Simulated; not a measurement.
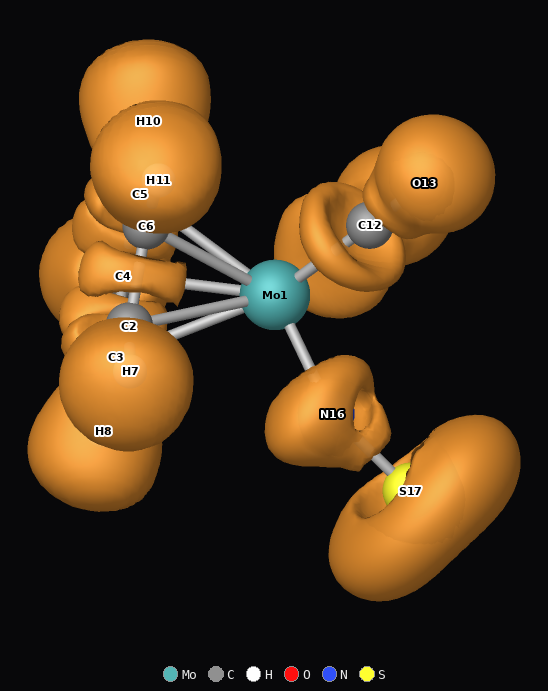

The picture shows: C₇H₅MoNO₂S (MoCp(CO)2(NS)) (triplet). Isosurface of the electron localisation function at 0.75 (orange), seen at a tilt. Core shells and regions of very low density are left out.

Geometry: PBE-D4/def2-SVP; core potentials replace the inner electrons of Mo.

Level of theory: UKS PBE0-D4/def2-TZVP.

```xyz
17

Mo   -0.0600   -0.0723   -0.7013
C     0.5187   -1.1069    1.4101
C    -0.8881   -0.8605    1.4187
C    -1.0951    0.5578    1.3418
C     0.1939    1.1865    1.3001
C     1.1875    0.1549    1.3064
H     1.0014   -2.0914    1.4280
H    -1.6741   -1.6241    1.4679
H    -2.0636    1.0718    1.3624
H     0.3850    2.2655    1.2510
H     2.2736    0.3071    1.2850
C     1.5037    0.3382   -1.8220
O     2.4559    0.5749   -2.4545
C    -0.9491    1.3284   -1.7712
O    -1.4757    2.1835   -2.3750
N    -0.3527   -1.7198   -1.6078
S    -0.9613   -2.4936   -2.8397
```

**Identify the bonds, lone pairs and shells in this picture.**

The surface consists of five regions between bonded C–C atoms (shared pairs), five regions around hydrogen nuclei, two lobes of the valence shell of C pointing towards Mo (polar bonds), one region on N in which the atom's valence shell and bonds are merged, two regions on O in which the atom's valence shell and bonds are merged and one region wrapped around S (its valence shell). Along the contacts the grid gives the following. C–O (1.17 Å): the ELF peaks at about 0.85 between the atoms (a short, multiple covalent bond). C–C (1.43 Å): the ELF peaks at about 0.95 between the atoms, as expected for a covalent bond.

Cost: the PBE0-D4/def2-TZVP single point behind this (17 atoms in its input) took 6 s of wall time on one NVIDIA H100 GPU, with 2 threads of AMD EPYC 7R13. Command: `dft run in.yaml --threads 2 --pin off --events-out ev --progress --plain --max-ram 22528MiB --backend cuda --devices 0, --max-vram 18GiB`. The host and GPU were shared, and the program was a development build.
